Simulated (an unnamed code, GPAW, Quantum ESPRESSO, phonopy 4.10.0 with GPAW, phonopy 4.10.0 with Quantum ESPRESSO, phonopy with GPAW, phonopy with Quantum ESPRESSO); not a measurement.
# NbSi3 (Pm-3m): what a setting does to phonons from forces

Which setting is enough for the force constants of NbSi3 (Pm-3m)?

Program: Quantum ESPRESSO 7.5. Level of theory: DFT LDA, scalar-relativistic, plane waves, JTH PAW pseudopotentials (first level). Results are calculated unless marked as measured.

The structure was built from a prototype and need not be the compound's stable phase.

## Step 1: The structure

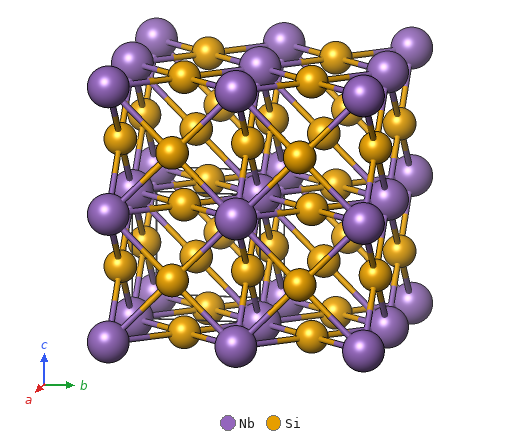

The cell as given, slightly off an axis (niobium purple, silicon orange). 2×2×2 cells are drawn. Some periodic images of atoms are drawn too.

## Step 2: A first look

A cheap run with smearing and empty bands tells whether the crystal has a gap, which sets the smearing width and the k meshes later on.

This step: DFT PBEsol, scalar-relativistic, plane waves, PAW; PAW set soft_1 (unnamed code).

File input.yaml:

```yaml
crystal:
  lattice:
    - [3.92527957, 0.0, 0.0]
    - [0.0, 3.92527957, 0.0]
    - [0.0, 0.0, 3.92527957]
  atoms:
    - { symbol: Nb, position: [0.0, 0.0, 0.0] }
    - { symbol: Si, position: [0.0, 0.5, 0.5] }
    - { symbol: Si, position: [0.5, 0.0, 0.5] }
    - { symbol: Si, position: [0.5, 0.5, 0.0] }
kpoints:
  mp_grid: { grid: [6, 6, 6] }
hamiltonian:
  xc: pbesol
  pseudopotentials: { kind: paw, paw: { folder: soft_1 }, xc_functional: pbe }
scf:
  occupations: { method: gaussian, width: 0.1 }
output:
  forces: true
  stress: true
  eigenvalues: true
```

Command:

```
> dft run input.yaml --threads 4 --pin off --max-ram 9216MiB --backend cpu --events-out ev --progress --plain --runs-dir out
```

Numbers of over 12 decimals in the logs are rounded to 6 here.

The log of the run:

```text
Engine: dft, x86_64-unknown-linux-gnu
Pseudopotentials: kind: paw
Pseudopotential: Nb, paw, valence charge 13, recommended cutoff 420 eV (normal), soft_1/Nb.paw
Pseudopotential: Si, paw, valence charge 4, recommended cutoff 420 eV (normal), soft_1/Si.paw
Functional definition: PBEsol
  exchange = pbesol_x
  correlation = pbesol_c
Crystal: 4 atoms, lattice volume = 60.480 Å³
Basis set: ecut = 420 eV, 1213 PW (Γ), exchange–correlation on 54×54×54 points (8 copies of the dense FFT grid, shifted against one another)
Bands: 17, of which v1, the nominal top of the filled ones, is band 13 counted from 1 (12 counted from 0)
Symmetry: 48 space group operations
Space group: Pm-3m (ITA 221), of the structure as read, at distance tolerance 3.9e-5 Å
k-points: 20 of 216
Non-local potential: Nb, projectors of the file, l = 0: 3, l = 1: 2, l = 2: 2, l = 3: 1
Non-local potential: Si, projectors of the file, l = 0: 2, l = 1: 2, l = 2: 1
[...]
E_closure    = -0.000000  (closes the sum)
  Σ components = -6359.649272   (vs F -6359.649272, Δ=0.00e0)
--- Forces (eV/Å), atoms counted from 1 ---
  atom   1  Nb     0.00000000    -0.00000000     0.00000000
  atom   2  Si    -0.00000000    -0.00000000     0.00000000
  atom   3  Si    -0.00000000     0.00000000    -0.00000000
  atom   4  Si     0.00000000     0.00000000     0.00000000
  max |Σ_I F_I| component: 8.87e-31 eV/Å
--- Stress (GPa, compression-positive) ---
       -7.315519      -0.000000       0.000000
       -0.000000      -7.315519       0.000000
       -0.000000       0.000000      -7.315519
  P = ⅓ Tr σ = -7.3155 GPa (-73.155 kbar)
--- Band table (eV; the first three rows and the last of 20) ---
  k-point 0: bands = [... 9 lower, 9.2135, 12.3876, 12.3876, 12.3876, 13.6344, 15.4589, 15.4589, 15.7475]
  k-point 1: bands = [... 9 lower, 9.9610, 12.2500, 12.2500, 12.4709, 13.3261, 14.4405, 15.9698, 16.3811]
  k-point 2: bands = [... 9 lower, 11.3217, 11.3598, 12.2527, 12.2527, 12.6515, 14.8105, 16.1447, 16.1447]
  k-point 19: bands = [... 9 lower, 8.3786, 8.3786, 13.3709, 14.0158, 14.0158, 15.8268, 15.8268, 15.8268]
[key lines of the parts left out:]
SCF converged after 7 iterations
Free energy (F): -6359.649272 eV
Fermi energy:    13.346550 eV
```

It took 0.26 s on 4 threads of AMD EPYC 9B45 (Zen 5), shared host; peak memory 0.37 GiB.

Numbers from this step:

- pressure: -7.316 GPa
- volume per atom: 15.12 Å³
- gap on the k-mesh: 0 eV

No gap opens on this mesh, so smearing is kept; the start stands at -7.3 GPa.

## Step 3: Relaxing the cell, Quantum ESPRESSO LDA

A level has its own equilibrium cell, which is sought here; levels that aren't relaxed below take the first one's cell. Plane waves with JTH PAW potentials: the basis doesn't move with the atoms and converges with the cutoff.

This step: DFT LDA, scalar-relativistic, plane waves, JTH PAW pseudopotentials (Quantum ESPRESSO 7.5).

File relax.py:

```python
import os
import numpy as np
from ase.io import read, write
from ase.calculators.espresso import Espresso, EspressoProfile
from ase.constraints import FixSymmetry
from ase.optimize import BFGS
from ase.filters import FrechetCellFilter

def calculator(label):
    return Espresso(profile=EspressoProfile(command='mpirun -n 4 pw.x -nk 4', pseudo_dir=os.path.abspath('pseudo')), directory=label,
                    pseudopotentials={'Nb': 'Nb.upf', 'Si': 'Si.upf'}, kpts=(12, 12, 12),
                    input_data=dict(ecutwfc=54.0, ecutrho=270.0, occupations='smearing', smearing='fd', degauss=0.00735, conv_thr=1e-10,
                                    mixing_beta=0.7, electron_maxstep=200, tprnfor=True, tstress=True))

atoms = read('POSCAR')
atoms.set_constraint(FixSymmetry(atoms, symprec=1e-3))
atoms.calc = calculator('relax')
opt = BFGS(FrechetCellFilter(atoms), trajectory='relax.traj')
if not opt.run(fmax=0.002, steps=80):
    raise RuntimeError('relaxation not converged')
print('cell', atoms.cell.cellpar().round(4), 'volume per atom', round(atoms.get_volume() / len(atoms), 4))
```

File POSCAR:

```
Nb Si
 1.0000000000000000
     3.9252795699999998    0.0000000000000000    0.0000000000000000
     0.0000000000000000    3.9252795699999998    0.0000000000000000
     0.0000000000000000    0.0000000000000000    3.9252795699999998
 Nb  Si 
   1   3
Direct
  0.0000000000000000  0.0000000000000000  0.0000000000000000
  0.0000000000000000  0.4999999999999999  0.4999999999999999
  0.4999999999999999  0.0000000000000000  0.4999999999999999
  0.4999999999999999  0.4999999999999999  0.0000000000000000
```

Command:

```
> python relax.py
```

The log of the run:

```text
[clock times left out]
Step          Energy          fmax
BFGS:    0    -6258.639990        0.859329
BFGS:    1    -6258.669740        0.758605
BFGS:    2    -6258.766355        0.084985
BFGS:    3    -6258.767472        0.006953
BFGS:    4    -6258.767478        0.000103
cell [ 3.8321  3.8321  3.8321 90.     90.     90.    ] volume per atom 14.0683
```

The steps of the relaxation:

| step | energy less that of the first step (eV) | volume (Å³) |
| --- | --- | --- |
| 1 | 0.0000 | 60.48 |
| 2 | -0.0298 | 59.93 |
| 3 | -0.1264 | 55.91 |
| 4 | -0.1275 | 56.30 |
| 5 | -0.1275 | 56.27 |

| conventional cell, symmetrised | before | after | change |
| --- | --- | --- | --- |
| a (Å) | 3.925 | 3.832 | -2.4 % |
| b (Å) | 3.925 | 3.832 | -2.4 % |
| c (Å) | 3.925 | 3.832 | -2.4 % |
| volume (Å³/atom) | 15.12 | 14.07 | -7.0 % |

Final coordinates:

```xyz
4
Lattice="3.8321 0.0000 0.0000 0.0000 3.8321 0.0000 0.0000 0.0000 3.8321" Properties=species:S:1:pos:R:3 pbc="T T T"
Nb    0.0000    0.0000    0.0000
Si    0.0000    1.9160    1.9160
Si    1.9160    0.0000    1.9160
Si    1.9160    1.9160    0.0000
```

Numbers from this step:

```
volume per atom : 14.07 Å³
```

The cutoff is raised for this step, since the stress converges more slowly than the forces and a low one would shrink the cell.

## Step 4: Displaced cells, Quantum ESPRESSO LDA (own cell)

At the zone centre all cells move alike, so single atoms of the unit cell are moved, by 0.02 Å along the few directions that symmetry leaves unlike. A plane-wave run of another program serves as the yardstick of the series.

File forces.py:

```python
import os
import numpy as np
from ase.io import read, write
from ase.calculators.espresso import Espresso, EspressoProfile
from glob import glob

def calculator(label):
    return Espresso(profile=EspressoProfile(command='mpirun -n 4 pw.x -nk 4', pseudo_dir=os.path.abspath('pseudo')), directory=label,
                    pseudopotentials={'Nb': 'Nb.upf', 'Si': 'Si.upf'}, kpts=(12, 12, 12),
                    input_data=dict(ecutwfc=40.0, ecutrho=200.0, occupations='smearing', smearing='fd', degauss=0.00735, conv_thr=1e-10,
                                    mixing_beta=0.7, electron_maxstep=200, tprnfor=True, tstress=False))

forces = []
for name in sorted(glob('POSCAR-*')):
    atoms = read(name, format='vasp')
    atoms.calc = calculator(name.replace('POSCAR', 'disp'))
    forces.append(atoms.get_forces())
    print(name, 'energy', round(atoms.get_potential_energy(), 6), 'eV  largest force', round(float(abs(forces[-1]).max()), 5), 'eV/A', flush=True)
np.save('forces.npy', np.array(forces))
```

File POSCAR:

```
Nb Si
 1.0000000000000000
     3.8320753999999990    0.0000000000000000    0.0000000000000000
     0.0000000000000000    3.8320753999999990    0.0000000000000000
     0.0000000000000000    0.0000000000000000    3.8320753999999990
 Nb  Si 
   1   3
Direct
  0.0000000000000000  0.0000000000000000  0.0000000000000000
  0.0000000000000000  0.5000000000000000  0.5000000000000000
  0.5000000000000000  0.0000000000000000  0.5000000000000000
  0.5000000000000000  0.5000000000000000  0.0000000000000000
```

File displace.py:

```python
import phonopy
from phonopy.interface.calculator import read_crystal_structure, write_supercells_with_displacements

cell, info = read_crystal_structure('POSCAR', interface_mode='vasp')
ph = phonopy.Phonopy(cell, supercell_matrix=[1, 1, 1], primitive_matrix='P')
ph.generate_displacements(distance=0.02)
write_supercells_with_displacements('vasp', ph.supercell, ph.supercells_with_displacements)
ph.save('phonopy_disp.yaml')
print(len(ph.supercells_with_displacements), 'displaced supercells of', len(ph.supercell), 'atoms')
```

Command:

```
> python displace.py
> python forces.py
```

The log of the run:

```text
POSCAR-001 energy -6258.750385 eV  largest force 0.09111 eV/A
POSCAR-002 energy -6258.750702 eV  largest force 0.07836 eV/A
```

The largest force components lie between 0.078 and 0.091 eV/Å. The forces are taken at 40 Ry, well under the cutoff of the relaxation, so they carry a larger basis error.

## Step 5: Force constants by phonopy, Quantum ESPRESSO LDA (own cell)

Forces over shifts give the constants, symmetry fills in the rest, and the drift of the forces is removed so that the acoustic modes vanish at Γ.

File phonons.py:

```python
import numpy as np
import phonopy

ph = phonopy.load('phonopy_disp.yaml', produce_fc=False, is_nac=False)
f = np.load('forces.npy')
ph.forces = f - f.mean(axis=1, keepdims=True)
ph.produce_force_constants()
ph.symmetrize_force_constants()
ph.run_qpoints([[0, 0, 0]])
print('THz', np.round(ph.qpoints.frequencies[0], 3))
ph.set_irreps([0, 0, 0], degeneracy_tolerance=0.05)
ph.show_irreps()
```

Command:

```
> python phonons.py
```

The log of the run:

```text
THz [-2.366 -2.366 -2.366 -0.    -0.     0.     7.204  7.204  7.204  8.102
  8.102  8.102]

-------------------------------
  Irreducible representations
-------------------------------
q-point: [0. 0. 0.]
Point group: m-3m
Point group at q-point: m-3m

Original rotation matrices:

     1         2         3         4         5         6
 --------  --------  --------  --------  --------  --------
  1  0  0  -1  0  0   0 -1  0   0  1  0  -1  0  0   1  0  0
  0  1  0   0 -1  0   1  0  0  -1  0  0   0 -1  0   0  1  0
  0  0  1   0  0 -1   0  0  1   0  0 -1   0  0  1   0  0 -1

     7         8         9        10        11        12
 --------  --------  --------  --------  --------  --------
  0  1  0   0 -1  0   1  0  0  -1  0  0   0 -1  0   0  1  0
 -1  0  0   1  0  0   0 -1  0   0  1  0  -1  0  0   1  0  0
  0  0  1   0  0 -1   0  0 -1   0  0  1   0  0 -1   0  0  1

    13        14        15        16        17        18
 --------  --------  --------  --------  --------  --------
 -1  0  0   1  0  0   0  1  0   0 -1  0   0  0  1   0  0 -1
  0  1  0   0 -1  0   1  0  0  -1  0  0   1  0  0  -1  0  0
  0  0 -1   0  0  1   0  0 -1   0  0  1   0  1  0   0 -1  0

    19        20        21        22        23        24
 --------  --------  --------  --------  --------  --------
  0  0  1   0  0 -1   0  0  1   0  0 -1   0  0  1   0  0 -1
  0 -1  0   0  1  0  -1  0  0   1  0  0   0  1  0   0 -1  0
  1  0  0  -1  0  0   0 -1  0   0  1  0  -1  0  0   1  0  0

    25        26        27        28        29        30
 --------  --------  --------  --------  --------  --------
  0  0 -1   0  0  1   0  0 -1   0  0  1   0  0 -1   0  0  1
  1  0  0  -1  0  0   0 -1  0   0  1  0  -1  0  0   1  0  0
  0 -1  0   0  1  0  -1  0  0   1  0  0   0  1  0   0 -1  0

    31        32        33        34        35        36
 --------  --------  --------  --------  --------  --------
  0  0 -1   0  0  1   0  1  0   0 -1  0   1  0  0  -1  0  0
[...]
37        38        39        40        41        42
 --------  --------  --------  --------  --------  --------
[...]
43        44        45        46        47        48
 --------  --------  --------  --------  --------  --------
[...]
Transformation matrix:

 1.000  0.000  0.000
 0.000  1.000  0.000
 0.000  0.000  1.000

Rotation matrices after transformation matrix:

     E         i        C4        S4       C4^2       sgh
 --------  --------  --------  --------  --------  --------
[...]
C4        S4       C4^2       sgh       C2        sgd
 --------  --------  --------  --------  --------  --------
[...]
C4^2       sgh       C2        sgd       C3        S6
 --------  --------  --------  --------  --------  --------
[...]
C2        sgd       C3        S6        C4        S4
 --------  --------  --------  --------  --------  --------
[...]
C3        S6        C2        sgd       C3        S6
 --------  --------  --------  --------  --------  --------
[...]
C4        S4        C3        S6        C4        S4
 --------  --------  --------  --------  --------  --------
[...]
0  1  0   0 -1  0   0  0  1   0  0 -1   0  0  1   0  0 -1
  1  0  0  -1  0  0   1  0  0  -1  0  0   0 -1  0   0  1  0

    C3        S6        C2        sgd       C3        S6
 --------  --------  --------  --------  --------  --------
  0 -1  0   0  1  0  -1  0  0   1  0  0   0 -1  0   0  1  0
  0  0  1   0  0 -1   0  0  1   0  0 -1   0  0 -1   0  0  1
 -1  0  0   1  0  0   0  1  0   0 -1  0   1  0  0  -1  0  0

    C2        sgd       C3        S6        C4        S4
 --------  --------  --------  --------  --------  --------
 -1  0  0   1  0  0   0  1  0   0 -1  0   1  0  0  -1  0  0
  0  0 -1   0  0  1   0  0 -1   0  0  1   0  0 -1   0  0  1
  0 -1  0   0  1  0  -1  0  0   1  0  0   0  1  0   0 -1  0

Character table:

  1 (  -2.366): T1u
    ( 3,   0.0) ( 3, 180.0) ( 1,   0.0) ( 1, 180.0) ( 1, 180.0) ( 1,   0.0)
    ( 1,   0.0) ( 1, 180.0) ( 1, 180.0) ( 1,   0.0) ( 1, 180.0) ( 1,   0.0)
    ( 1, 180.0) ( 1,   0.0) ( 1, 180.0) ( 1,   0.0) ( 0,   0.0) ( 0,   0.0)
    ( 1, 180.0) ( 1,   0.0) ( 0,   0.0) ( 0,   0.0) ( 1,   0.0) ( 1, 180.0)
    ( 0,   0.0) ( 0,   0.0) ( 1, 180.0) ( 1,   0.0) ( 0,   0.0) ( 0,   0.0)
    ( 1,   0.0) ( 1, 180.0) ( 0,   0.0) ( 0,   0.0) ( 1,   0.0) ( 1, 180.0)
    ( 0,   0.0) ( 0,   0.0) ( 1, 180.0) ( 1,   0.0) ( 0,   0.0) ( 0,   0.0)
    ( 1, 180.0) ( 1,   0.0) ( 0,   0.0) ( 0,   0.0) ( 1,   0.0) ( 1, 180.0)

  4 (  -0.000): T1u
    ( 3,   0.0) ( 3, 180.0) ( 1,   0.0) ( 1, 180.0) ( 1, 180.0) ( 1,   0.0)
    ( 1,   0.0) ( 1, 180.0) ( 1, 180.0) ( 1,   0.0) ( 1, 180.0) ( 1,   0.0)
    ( 1, 180.0) ( 1,   0.0) ( 1, 180.0) ( 1,   0.0) ( 0,   0.0) ( 0,   0.0)
    ( 1, 180.0) ( 1,   0.0) ( 0,   0.0) ( 0,   0.0) ( 1,   0.0) ( 1, 180.0)
    ( 0,   0.0) ( 0,   0.0) ( 1, 180.0) ( 1,   0.0) ( 0,   0.0) ( 0,   0.0)
    ( 1,   0.0) ( 1, 180.0) ( 0,   0.0) ( 0,   0.0) ( 1,   0.0) ( 1, 180.0)
    ( 0,   0.0) ( 0,   0.0) ( 1, 180.0) ( 1,   0.0) ( 0,   0.0) ( 0,   0.0)
    ( 1, 180.0) ( 1,   0.0) ( 0,   0.0) ( 0,   0.0) ( 1,   0.0) ( 1, 180.0)

  7 (   7.204): T2u
[...]
10 (   8.102): T1u
    ( 3,   0.0) ( 3, 180.0) ( 1,   0.0) ( 1, 180.0) ( 1, 180.0) ( 1,   0.0)
    ( 1,   0.0) ( 1, 180.0) ( 1, 180.0) ( 1,   0.0) ( 1, 180.0) ( 1,   0.0)
    ( 1, 180.0) ( 1,   0.0) ( 1, 180.0) ( 1,   0.0) ( 0,   0.0) ( 0,   0.0)
    ( 1, 180.0) ( 1,   0.0) ( 0,   0.0) ( 0,   0.0) ( 1,   0.0) ( 1, 180.0)
    ( 0,   0.0) ( 0,   0.0) ( 1, 180.0) ( 1,   0.0) ( 0,   0.0) ( 0,   0.0)
    ( 1,   0.0) ( 1, 180.0) ( 0,   0.0) ( 0,   0.0) ( 1,   0.0) ( 1, 180.0)
    ( 0,   0.0) ( 0,   0.0) ( 1, 180.0) ( 1,   0.0) ( 0,   0.0) ( 0,   0.0)
    ( 1, 180.0) ( 1,   0.0) ( 0,   0.0) ( 0,   0.0) ( 1,   0.0) ( 1, 180.0)
```

Worked out from the results:

```yaml
highest_optical_zone_centre_mode_no_lo_to_term: 270.2 cm⁻¹
lowest_optical_zone_centre_mode: -78.92 cm⁻¹
```

No LO-TO term; unit eigenvectors of the mass-weighted matrix. The modes at Γ (shares of kinetic energy by element, %) (negative means imaginary):

| mode | frequency (cm⁻¹) | symmetry | Nb % | Si % |
| --- | --- | --- | --- | --- |
| 1 | -78.9 | T1u | 27 | 73 |
| 2 | -78.9 | T1u | 27 | 73 |
| 3 | -78.9 | T1u | 27 | 73 |
| 4 | 0.0 | T1u | 52 | 48 |
| 5 | 0.0 | T1u | 52 | 48 |
| 6 | 0.0 | T1u | 52 | 48 |
| 7 | 240.3 | T2u | 0 | 100 |
| 8 | 240.3 | T2u | 0 | 100 |
| 9 | 240.3 | T2u | 0 | 100 |
| 10 | 270.2 | T1u | 21 | 79 |
| 11 | 270.2 | T1u | 21 | 79 |
| 12 | 270.2 | T1u | 21 | 79 |

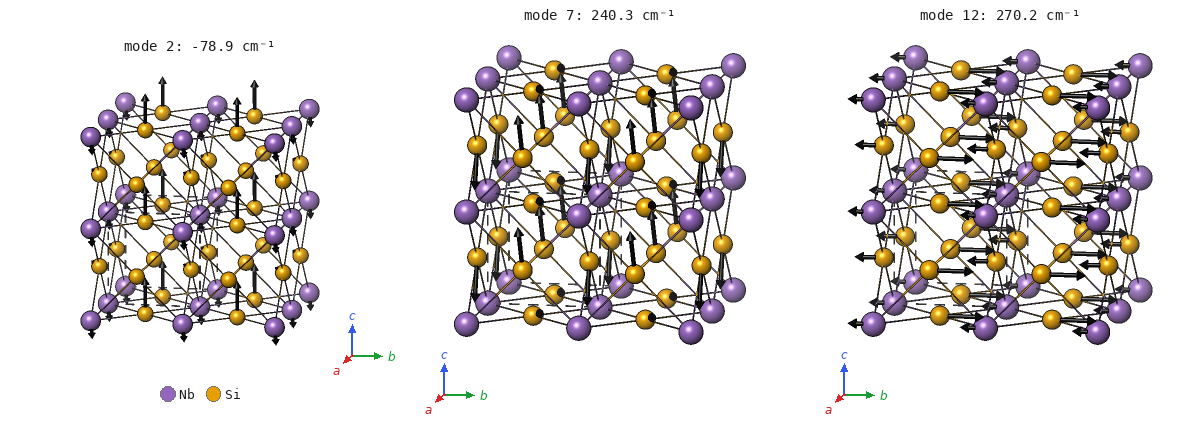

Displacement patterns of modes 2, 7 and 12 at Γ; arrows are exaggerated. 2×2×2 cells are drawn. Some periodic images of atoms are drawn too.

The lowest optical mode at Γ is imaginary, 79i cm⁻¹.

## Step 6: Displaced cells, smearing 0.1 eV

Smearing blurs the Fermi surface: a wide one hides anomalies, a narrow one needs more k-points. Plane waves don't move with the atoms and converge with the cutoff; the PAW setups add fixed atomic parts.

This step: DFT LDA, scalar-relativistic, plane waves, GPAW PAW setups (GPAW 26.7.0).

File forces.py:

```python
import os
import numpy as np
from ase.io import read, write
from gpaw import GPAW, PW, FermiDirac
from glob import glob
from ase.parallel import parprint, world

def calculator(label):
    return GPAW(mode=PW(500), xc='LDA', kpts={'size': (12, 12, 12), 'gamma': True}, occupations=FermiDirac(0.1),
                convergence={'forces': 1e-4, 'density': 1e-7}, maxiter=200, txt=label + '.txt')

forces = []
for name in sorted(glob('POSCAR-*')):
    atoms = read(name, format='vasp')
    atoms.calc = calculator(name.replace('POSCAR', 'disp'))
    forces.append(atoms.get_forces())
    parprint(name, 'energy', round(atoms.get_potential_energy(), 6), 'eV  largest force', round(float(abs(forces[-1]).max()), 5), 'eV/A', flush=True)
if world.rank == 0:
    np.save('forces.npy', np.array(forces))
```

POSCAR is that of step 4.

displace.py is that of step 4.

Command:

```
> python displace.py
> mpirun -n 4 gpaw python forces.py
```

The log of the run:

```text
POSCAR-001 energy -28.908042 eV  largest force 0.08992 eV/A
POSCAR-002 energy -28.908343 eV  largest force 0.07799 eV/A
```

The largest force components lie between 0.078 and 0.090 eV/Å.

## Step 7: Force constants by phonopy, smearing 0.1 eV

phonons.py is that of step 5.

Command:

```
> python phonons.py
```

The log of the run:

```text
THz [-2.279 -2.279 -2.279 -0.     0.     0.     7.158  7.158  7.158  8.129
  8.129  8.129]

-------------------------------
  Irreducible representations
-------------------------------
q-point: [0. 0. 0.]
Point group: m-3m
Point group at q-point: m-3m

Original rotation matrices:

     1         2         3         4         5         6
 --------  --------  --------  --------  --------  --------
  1  0  0  -1  0  0   0 -1  0   0  1  0  -1  0  0   1  0  0
  0  1  0   0 -1  0   1  0  0  -1  0  0   0 -1  0   0  1  0
  0  0  1   0  0 -1   0  0  1   0  0 -1   0  0  1   0  0 -1

     7         8         9        10        11        12
 --------  --------  --------  --------  --------  --------
[...]
13        14        15        16        17        18
 --------  --------  --------  --------  --------  --------
[...]
37        38        39        40        41        42
[...]
43        44        45        46        47        48
[...]
Transformation matrix:

 1.000  0.000  0.000
 0.000  1.000  0.000
 0.000  0.000  1.000
[...]
C4^2       sgh       C2        sgd       C3        S6
[...]
C2        sgd       C3        S6        C4        S4
[...]
C3        S6        C2        sgd       C3        S6
[...]
C4        S4        C3        S6        C4        S4
[...]
C3        S6        C2        sgd       C3        S6
 --------  --------  --------  --------  --------  --------
[...]
C2        sgd       C3        S6        C4        S4
 --------  --------  --------  --------  --------  --------
[...]
0  0 -1   0  0  1   0  0 -1   0  0  1   0  0 -1   0  0  1
  0 -1  0   0  1  0  -1  0  0   1  0  0   0  1  0   0 -1  0

Character table:

  1 (  -2.279): T1u
    ( 3,   0.0) ( 3, 180.0) ( 1,   0.0) ( 1, 180.0) ( 1, 180.0) ( 1,   0.0)
    ( 1,   0.0) ( 1, 180.0) ( 1, 180.0) ( 1,   0.0) ( 1, 180.0) ( 1,   0.0)
    ( 1, 180.0) ( 1,   0.0) ( 1, 180.0) ( 1,   0.0) ( 0,   0.0) ( 0,   0.0)
[...]
4 (  -0.000): T1u
[...]
7 (   7.158): T2u
[...]
10 (   8.129): T1u
[...]
( 0,   0.0) ( 0,   0.0) ( 1, 180.0) ( 1,   0.0) ( 0,   0.0) ( 0,   0.0)
    ( 1, 180.0) ( 1,   0.0) ( 0,   0.0) ( 0,   0.0) ( 1,   0.0) ( 1, 180.0)
```

The highest optical mode goes from 270.2 cm⁻¹ in the first run to 271.1 cm⁻¹ in the same cell.

(Continued in part 2 of 2.)

[Host names and launcher messages were left out of these logs when they were recorded.]

[Logs are printed without paths, hosts, clocks, repeated set-up lines and the standing remarks that a program may print on its own settings, such as how far it seeks lower states.]

[Hosts, paths, dates, database ids (printed as entryN), source tags and the programs' standing remarks are cut or masked in the printed files.]
